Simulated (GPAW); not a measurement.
# Bands of GaN along high-symmetry lines with and without spin–orbit coupling

A single layer of GaN with a hexagonal cell, flat; a = 3.263 Å in the plane. Bands by PBE in GPAW; spin–orbit coupling was added to the finished states, not iterated to self-consistency. Each panel has its zero at its own valence-band top.

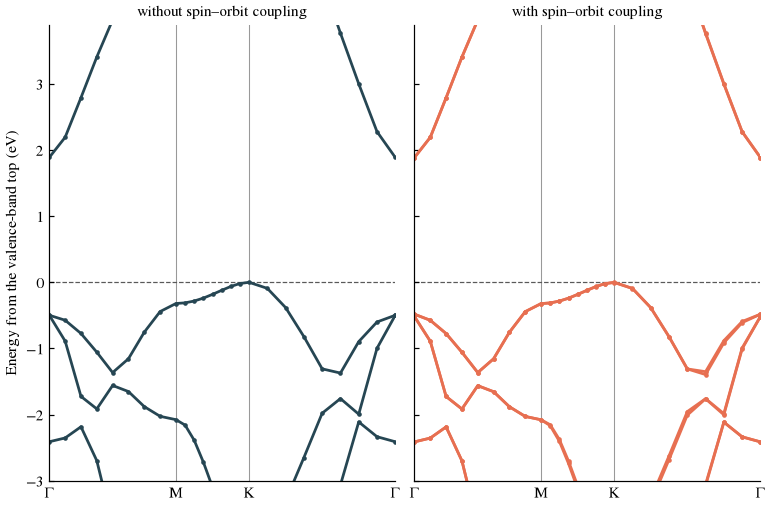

The gap on this path stays at 1.89 eV to within 0.01 eV.

Values given without a source come from calculations.

Wall times in the study that this comes from, which may hold more runs than are used here (GPAW, PBE, GaN, 2 atoms, cutoff 600 eV), all on 4 MPI ranks of Arm Neoverse V1, shared host:

| run | k-mesh | wall time |
| --- | --- | --- |
| SCF | 12×12×1 | 6.1 s |
| bands | – | 6.1 s |

Each time is that of one step. Some steps read the files of earlier runs, which need not all be listed here.
